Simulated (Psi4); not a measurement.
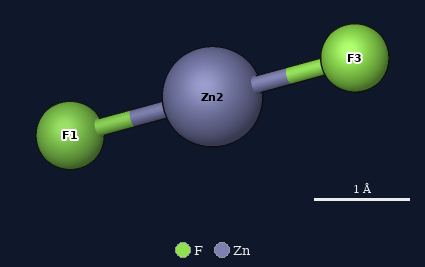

**Figure 1.** The starting structure (ball-and-stick view, seen at a tilt; atoms are numbered from 1 in the order of the input). Sticks mark near contacts. Bond lengths as drawn: F–Zn 1.73 Å.

**Geometry relaxation of ZnF2 (part 1 of 3)**

The run: geometry relaxation of ZnF2, SMILES [F][Zn][F]. Method and program: M06-2X/def2-SVP, RKS (Psi4 1.11).

The geometry comes from this level: PBE0-D4/def2-TZVP.

## What the program printed
```
Psi4 1.11 release

gradient() will perform analytic gradient computation.

   => Loading Basis Set <=

    Name: DEF2-SVP
    Role: ORBITAL
    Keyword: BASIS

         ---------------------------------------------------------
                                   SCF
                              RKS Reference
                        1 Threads,   1525 MiB Core
         ---------------------------------------------------------

  ==> Geometry <==

    Molecular point group: c1
    Full point group: Cs

    Geometry (in Angstrom), charge = 0, multiplicity = 1:

       Center              X                  Y                   Z               Mass
    ------------   -----------------  -----------------  -----------------  -----------------
         F           -1.553037049275     0.765793149812    -0.000000000000    18.998403162730
         ZN          -0.000061653312    -0.000114990589     0.000000000000    63.929142010000
         F            1.553244511098    -0.765406209412     0.000000000000    18.998403162730

  Running in c1 symmetry.

  Rotational constants: A = 5781047.01799  B =      0.14797  C =      0.14797 [cm^-1]
  Rotational constants: A = 173311429533.71967  B =   4435.90367  C =   4435.90355 [MHz]
  Nuclear repulsion =  177.402342276259333

  Charge       = 0
  Multiplicity = 1
  Electrons    = 48
  Nalpha       = 24
  Nbeta        = 24

  ==> Algorithm <==

  SCF Algorithm Type is DF.
  DIIS enabled.
  MOM disabled.
  Fractional occupation disabled.
  Guess Type is SAD.
  Energy threshold   = 1.00e-08
  Density threshold  = 1.00e-08
  Integral threshold = 1.00e-12

  ==> Primary Basis <==

  Basis Set: DEF2-SVP
    Blend: DEF2-SVP
    Number of shells: 23
    Number of basis functions: 59
    Number of Cartesian functions: 66
    Spherical Harmonics?: true
    Max angular momentum: 3

  ==> DFT Potential <==

   => LibXC <=

    Version 7.1.2

   => Composite Functional: M06-2X <=

    Deriv               =              1
    GGA                 =           TRUE
    Meta                =           TRUE

    Exchange Hybrid     =           TRUE
    MP2 Hybrid          =          FALSE

   => Exchange Functionals <=

    1.0000   XC_HYB_MGGA_X_M06_2X

   => Exact (HF) Exchange <=

    0.5400               HF

   => Correlation Functionals <=

    1.0000   XC_MGGA_C_M06_2X

   => LibXC Density Thresholds  <==

    XC_MGGA_C_M06_2X:  1.00E-12
    XC_HYB_MGGA_X_M06_2X:  1.00E-15

   => Molecular Quadrature <=

    Radial Scheme          =       TREUTLER
    Pruning Scheme         =           NONE
    Nuclear Scheme         =       TREUTLER

    Blocking Scheme        =         OCTREE
    BS radius alpha        =              1
    Pruning alpha          =              1
    Radial Points          =             75
    Spherical Points       =            302
    Total Points           =          65686
    Total Blocks           =            570
    Max Points             =            256
    Max Functions          =             58
    Weights Tolerance      =       1.00E-15

   => Loading Basis Set <=

    Name: (DEF2-SVP AUX)
    Role: JKFIT
    Keyword: DF_BASIS_SCF

  ==> Integral Setup <==

  DFHelper Memory: AOs need 0.013 GiB; user supplied 0.915 GiB.
  SCF_SUBTYPE=INCORE selected. In-core MEM_DF algorithm will be used.
  Using in-core AOs.

  ==> MemDFJK: Density-Fitted J/K Matrices <==

    J tasked:                   Yes
    K tasked:                   Yes
    wK tasked:                   No
    Memory [MiB]:               937
    Algorithm:                 Core
    Schwarz Cutoff:           1E-12
    Mask sparsity (%):       1.7236
    Fitting Condition:        1E-10

   => Auxiliary Basis Set <=

  Basis Set: (DEF2-SVP AUX)
    Blend: DEF2-UNIVERSAL-JKFIT
    Number of shells: 108
    Number of basis functions: 418
    Number of Cartesian functions: 563
    Spherical Harmonics?: true
    Max angular momentum: 6

  Cached 100.0% of DFT collocation blocks in 0.202 [GiB].

  Minimum eigenvalue in the overlap matrix is 5.2012070671E-02.
  Reciprocal condition number of the overlap matrix is 1.8633943364E-02.
    Using symmetric orthogonalization.

  ==> Pre-Iterations <==

  SCF Guess: Superposition of Atomic Densities via on-the-fly atomic UHF (no occupation information).

   -------------------------
    Irrep   Nso     Nmo
   -------------------------
     A         59      59
   -------------------------
    Total      59      59
   -------------------------

  ==> Iterations <==

                           Total Energy        Delta E     RMS |[F,P]|

   @DF-RKS iter SAD: -1974.82594061851705   -1.97483e+03   0.00000e+00
   @DF-RKS iter   1: -1977.13027106545383   -2.30433e+00   3.60037e-02 ADIIS/DIIS
   @DF-RKS iter   2: -1970.28716713805079    6.84310e+00   8.80003e-02 ADIIS/DIIS
   @DF-RKS iter   3: -1978.43514481716011   -8.14798e+00   1.59956e-02 ADIIS/DIIS
   @DF-RKS iter   4: -1978.62155556571861   -1.86411e-01   1.54653e-03 ADIIS/DIIS
   @DF-RKS iter   5: -1978.62340559219138   -1.85003e-03   3.33186e-04 ADIIS/DIIS
   @DF-RKS iter   6: -1978.62352646819431   -1.20876e-04   1.15489e-04 ADIIS/DIIS
   @DF-RKS iter   7: -1978.62354016025370   -1.36921e-05   3.46659e-05 DIIS
   @DF-RKS iter   8: -1978.62354164774547   -1.48749e-06   3.31764e-06 DIIS
   @DF-RKS iter   9: -1978.62354168462321   -3.68777e-08   3.59687e-07 DIIS
   @DF-RKS iter  10: -1978.62354168496790   -3.44698e-10   9.51957e-08 DIIS
   @DF-RKS iter  11: -1978.62354168497632   -8.41283e-12   5.44252e-08 DIIS
   @DF-RKS iter  12: -1978.62354168497905   -2.72848e-12   3.94343e-09 DIIS
  Energy and wave function converged.

  ==> Post-Iterations <==

   Electrons on quadrature grid:
      Ntotal   =   47.9999306807 ; deviation = -6.932e-05

    Orbital Energies [Eh]
    ---------------------

    Doubly Occupied:

       1A   -349.421365     2A    -42.951194     3A    -37.948326
       4A    -37.948326     5A    -37.944383     6A    -25.177343
       7A    -25.177232     8A     -5.122048     9A     -3.502412
      10A     -3.502412    11A     -3.496931    12A     -1.217392
      13A     -1.205555    14A     -0.694955    15A     -0.694955
      16A     -0.691657    17A     -0.691657    18A     -0.687204
      19A     -0.475026    20A     -0.467891    21A     -0.458001
      22A     -0.458001    23A     -0.435121    24A     -0.435121

    Virtual:

      25A     -0.036703    26A      0.084679    27A      0.084679
      28A      0.149981    29A      0.356760    30A      1.153873
      31A      1.153873    32A      1.271570    33A      1.284966
      34A      1.338141    35A      1.338142    36A      1.338892
      37A      1.338892    38A      1.497830    39A      1.561393
      40A      1.561393    41A      1.864738    42A      1.931257
      43A      3.206500    44A      3.213974    45A      3.213974
      46A      3.218468    47A      3.218523    48A      3.221590
      49A      3.221651    50A      3.311636    51A      3.311636
      52A      3.837772    53A      6.597746    54A      6.597746
      55A      6.602777    56A      6.602787    57A      6.610061
      58A      6.610061    59A      6.671068

    Final Occupation by Irrep:
              A
    DOCC [    24 ]
    NA   [    24 ]
    NB   [    24 ]

  @DF-RKS Final Energy: -1978.62354168497905

   => Energetics <=

    Nuclear Repulsion Energy =            177.4023422762593327
    One-Electron Energy =               -3115.6202451368480979
    Two-Electron Energy =                1003.2441835969849535
    DFT Exchange-Correlation Energy =     -43.6498224213750632
    Empirical Dispersion Energy =           0.0000000000000000
    VV10 Nonlocal Energy =                  0.0000000000000000
    Total Energy =                      -1978.6235416849790454

Computation Completed

Properties will be evaluated at   0.000000,   0.000000,   0.000000 [a0]

Properties computed using the SCF density matrix

 Multipole Moments:

 ------------------------------------------------------------------------------------
     Multipole            Electronic (a.u.)      Nuclear  (a.u.)        Total (a.u.)
 ------------------------------------------------------------------------------------

 L = 1.  Multiply by 2.5417464519 to convert [e a0] to [Debye]
 Dipole X            :         -0.0003932            0.0000332           -0.0003600
 Dipole Y            :         -0.0007162            0.0000619           -0.0006544
 Dipole Z            :          0.0000000           -0.0000000            0.0000000
 Magnitude           :                                                    0.0007468

 ------------------------------------------------------------------------------------

	total time  =          2 seconds =       0.03 minutes

         ------------------------------------------------------------
                                   SCF GRAD
         ------------------------------------------------------------

  ==> Geometry <==

    Molecular point group: c1
    Full point group: Cs

    Geometry (in Angstrom), charge = 0, multiplicity = 1:

       Center              X                  Y                   Z               Mass
    ------------   -----------------  -----------------  -----------------  -----------------
         F           -1.553037049275     0.765793149812    -0.000000000000    18.998403162730
         ZN          -0.000061653312    -0.000114990589     0.000000000000    63.929142010000
         F            1.553244511098    -0.765406209412     0.000000000000    18.998403162730

  Nuclear repulsion =  177.402342276259333

  ==> Basis Set <==

  Basis Set: DEF2-SVP
    Blend: DEF2-SVP
    Number of shells: 23
    Number of basis functions: 59
    Number of Cartesian functions: 66
    Spherical Harmonics?: true
    Max angular momentum: 3

  ==> DFJKGrad: Density-Fitted SCF Gradients <==

    Gradient:                    1
    J tasked:                  Yes
    K tasked:                  Yes
    wK tasked:                  No
    Integrals threads:           1
    Memory [MiB]:             1144
    Schwarz Cutoff:          1E-12
    Fitting Condition:       1E-10

   => Auxiliary Basis Set <=

  Basis Set: (DEF2-SVP AUX)
    Blend: DEF2-UNIVERSAL-JKFIT
    Number of shells: 108
    Number of basis functions: 418
    Number of Cartesian functions: 563
    Spherical Harmonics?: true
    Max angular momentum: 6

   => Molecular Quadrature <=

    Radial Scheme          =       TREUTLER
    Pruning Scheme         =           NONE
    Nuclear Scheme         =       TREUTLER

    Blocking Scheme        =         OCTREE
    BS radius alpha        =              1
    Pruning alpha          =              1
    Radial Points          =             75
    Spherical Points       =            302
    Total Points           =          65686
    Total Blocks           =            570
    Max Points             =            256
    Max Functions          =             58
    Weights Tolerance      =       1.00E-15

  -Total Gradient:
     Atom            X                  Y                   Z
    ------   -----------------  -----------------  -----------------
       1        0.003214410630    -0.001582438141    -0.000000000000
       2       -0.000017139711    -0.000005269954     0.000000000001
       3       -0.003200605690     0.001579761128    -0.000000000000

	total time  =          1 seconds =       0.02 minutes

    			-----------------------------------------

    			 OPTKING 3.0: for geometry optimizations

    			        with contributions from

    			-----------------------------------------

	                            ===> Fragment 1 <==

	 Z (Atomic Numbers)          Masses                          Geom
	       9.000000            18.998403         -2.93481469  1.44713932 -0.00000000
	      30.000000            63.929142         -0.00011651 -0.00021730  0.00000000
	       9.000000            18.998403          2.93520673 -1.44640811  0.00000000

	 - Coordinate -           - BOHR/RAD -       - ANG/DEG -
	 R(1,2)           =         3.272200           1.731574
	 R(2,3)           =         3.272245           1.731598
	 L(1,2,3)         =         3.141189         179.976851
	 l(1,2,3)         =         3.141593         180.000000

	        --- Internal Coordinate Step in ANG or DEG, aJ/ANG or AJ/DEG ---
	-------------------------------------------------------------------------------
	           Coordinate      Previous         Force          Change          New
	           ----------      --------        ------          ------        ------
	               R(1,2)       1.73157        0.02952        0.00586       1.73743
	               R(2,3)       1.73160        0.02941        0.00584       1.73744
	             L(1,2,3)     179.97685        0.00000        0.00408     179.98093
	             l(1,2,3)     180.00000        0.00000        0.00000     180.00000
	-------------------------------------------------------------------------------

	                                 ==> Convergence Check <==

	Measures of convergence in internal coordinates in au.

	Criteria marked as inactive (o), active & met (*), and active & unmet ( ).

	----------------------------------------------------------------------------------------------~
	   Step    Total Energy     Delta E     Max Force     RMS Force      Max Disp      RMS Disp   ~
	----------------------------------------------------------------------------------------------~
	  Convergence Criteria     1.00e-06 *    3.00e-04 *             o    1.20e-03 *             o~
	----------------------------------------------------------------------------------------------~
	     1   -1978.62354168   -1.98e+03      3.58e-03      2.53e-03 o    1.11e-02      7.82e-03 o  ~
	----------------------------------------------------------------------------------------------

Next Geometry in Ang
	Fragment 1 (Ang)

	    F  -1.5582959546   0.7683629105   0.0000000000
	   Zn  -0.0000374422  -0.0000818333  -0.0000000000
	    F   1.5584792052  -0.7680091275   0.0000000000

    Structure for next step:
    Molecular point group: c1
    Full point group: C1

    Geometry (in Angstrom), charge = 0, multiplicity = 1:

    F            0.768348294193     1.558306627247    -0.000000012439
    ZN          -0.000096449585     0.000048114865    -0.000000000000
    F           -0.768023743798    -1.558468532542     0.000000012440

gradient() will perform analytic gradient computation.

  ==> Geometry <==

    Molecular point group: c1
    Full point group: C1

    Geometry (in Angstrom), charge = 0, multiplicity = 1:

       Center              X                  Y                   Z               Mass
    ------------   -----------------  -----------------  -----------------  -----------------
         F            1.558306627247    -0.768348294193    -0.000000012439    18.998403162730
         ZN           0.000048114865     0.000096449585    -0.000000000000    63.929142010000
         F           -1.558468532542     0.768023743798     0.000000012440    18.998403162730

  Running in c1 symmetry.

  Rotational constants: A = 8461643.89982  B =      0.14697  C =      0.14697 [cm^-1]
  Rotational constants: A = 253673702344.91000  B =   4406.08423  C =   4406.08415 [MHz]
  Nuclear repulsion =  176.805062789565682

  Charge       = 0
  Multiplicity = 1
  Electrons    = 48
  Nalpha       = 24
  Nbeta        = 24

  ==> Algorithm <==

  SCF Algorithm Type is DF.
  DIIS enabled.
  MOM disabled.
  Fractional occupation disabled.
  Guess Type is READ.
  Energy threshold   = 1.00e-08
  Density threshold  = 1.00e-08
  Integral threshold = 1.00e-12

   => Molecular Quadrature <=

    Radial Scheme          =       TREUTLER
    Pruning Scheme         =           NONE
    Nuclear Scheme         =       TREUTLER

    Blocking Scheme        =         OCTREE
    BS radius alpha        =              1
    Pruning alpha          =              1
    Radial Points          =             75
    Spherical Points       =            302
    Total Points           =          65692
    Total Blocks           =            572
    Max Points             =            256
    Max Functions          =             58
    Weights Tolerance      =       1.00E-15

   => Loading Basis Set <=

    Name: DEF2-SVP
    Role: ORBITAL
    Keyword: BASIS

  Reading orbitals from file scr/calc.m.17799.180.npy, no projection.

  ==> Integral Setup <==

  DFHelper Memory: AOs need 0.013 GiB; user supplied 0.916 GiB.
  SCF_SUBTYPE=INCORE selected. In-core MEM_DF algorithm will be used.
  Using in-core AOs.

  ==> MemDFJK: Density-Fitted J/K Matrices <==

    J tasked:                   Yes
    K tasked:                   Yes
    wK tasked:                   No
    Memory [MiB]:               937
    Algorithm:                 Core
    Schwarz Cutoff:           1E-12
    Mask sparsity (%):       1.8386
    Fitting Condition:        1E-10

   => Auxiliary Basis Set <=

  Basis Set: (DEF2-SVP AUX)
    Blend: DEF2-UNIVERSAL-JKFIT
    Number of shells: 108
    Number of basis functions: 418
    Number of Cartesian functions: 563
    Spherical Harmonics?: true
    Max angular momentum: 6

  Cached 100.0% of DFT collocation blocks in 0.202 [GiB].

  Minimum eigenvalue in the overlap matrix is 5.2708355932E-02.
  Reciprocal condition number of the overlap matrix is 1.8916402212E-02.
    Using symmetric orthogonalization.

  ==> Pre-Iterations <==

  SCF Guess: Orbitals guess was supplied from a previous computation.

   -------------------------------------------------------
    Irrep   Nso     Nmo     Nalpha   Nbeta   Ndocc  Nsocc
   -------------------------------------------------------
     A         59      59      24      24      24       0
   -------------------------------------------------------
    Total      59      59      24      24      24       0
   -------------------------------------------------------

  ==> Iterations <==

                           Total Energy        Delta E     RMS |[F,P]|
```

Cost: the Psi4 run behind this (3 atoms in its input) took 7.2 s of wall time on one thread of AMD EPYC 9R45 (Zen 5). Command: `psi4 -n 1 calc.dat calc.out`. The host was shared with other jobs, which can slow a run.
